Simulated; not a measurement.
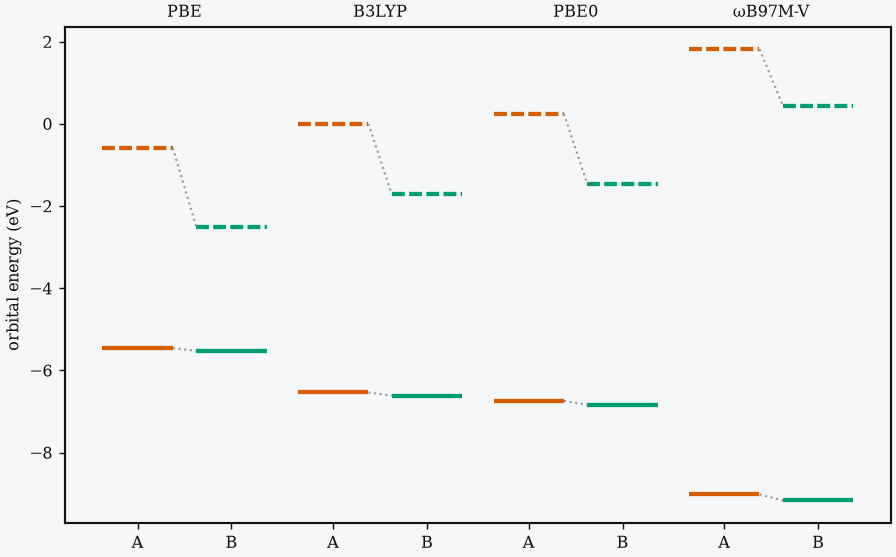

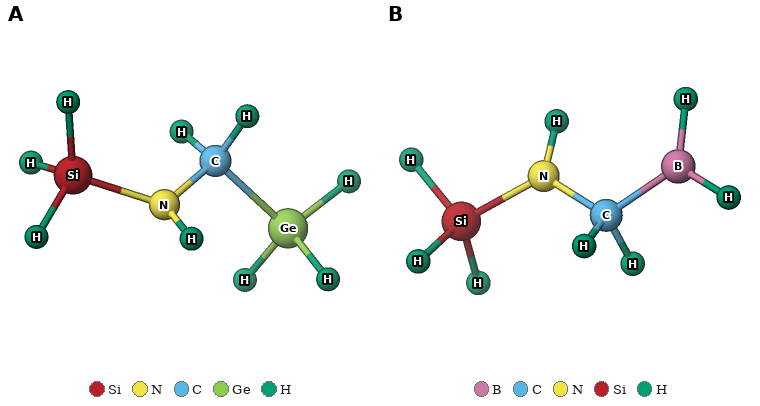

One change: A, CH₉GeNSi (SMILES [SiH3]N[CH2][GeH3]), becomes B, CH₈BNSi (SMILES BCN[SiH3]). GeH₃ on C is replaced by BH₂. HOMO (solid) and LUMO (dashed) computed in def2-TZVPP at PBE0-D4/def2-TZVP geometries, both minima by their frequencies, gas phase. Empty levels above zero depend strongly on the basis.

### What does the change do to HOMO and LUMO?

PBE: the HOMO falls by 0.07 eV, the LUMO falls by 1.92 eV, and the separation goes from 4.87 to 3.01 eV. B3LYP: the HOMO falls by 0.08 eV, the LUMO falls by 1.72 eV, and the separation goes from 6.54 to 4.90 eV. PBE0: the HOMO falls by 0.10 eV, the LUMO falls by 1.71 eV, and the separation goes from 6.98 to 5.37 eV. ωB97M-V: the HOMO falls by 0.15 eV, the LUMO falls by 1.37 eV, and the separation goes from 10.83 to 9.60 eV.

### Do the functionals agree on the effect?

They agree on the direction for both levels; the HOMO shift lies between −0.15 and −0.07 eV and the LUMO shift between −1.92 and −1.37 eV, while the separations themselves differ by up to 6.6 eV between functionals.

Caveats: one conformer of each flexible molecule.
